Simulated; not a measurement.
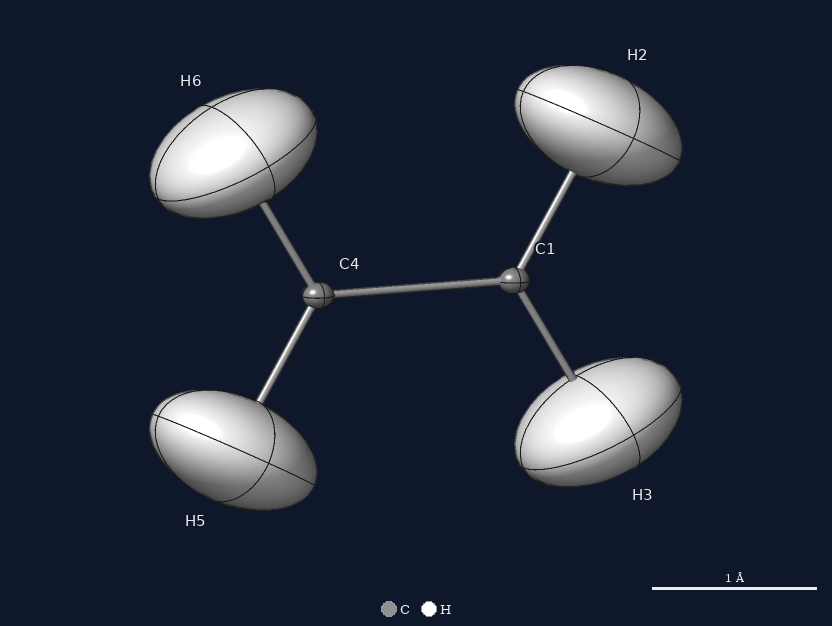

Displacement ellipsoids at the 50 % level, enlarged 3 times, from the internal vibrations of the free molecule (harmonic, no overall translation or rotation; no half-axis is drawn under 0.075 Å). Vibrations computed with RKS PBE0-D4/def2-TZVP. Temperature: 600 K.

Which atom moves most?

H2, H3, H5, H6, with U_eq = 0.0106 Å².

Does H5 move more along its bond or across it?

Across it: the root-mean-square amplitude is 0.072 Å along the bond and up to 0.121 Å across, since bending and torsion are softer than stretching.

Give the displacement parameters, one line for each set of equivalent atoms.

```
          atom  U_eq (Å²)   rms amplitudes (Å)
        C1, C4    0.00042  0.018, 0.021, 0.022
H2, H3, H5, H6     0.0106  0.071, 0.111, 0.121
```

Time and hardware: the PBE0-D4/def2-TZVP vibrational analysis behind this (6 atoms in its input) took 20 s of wall time on 4 threads (processor not recorded). The program was a development build.
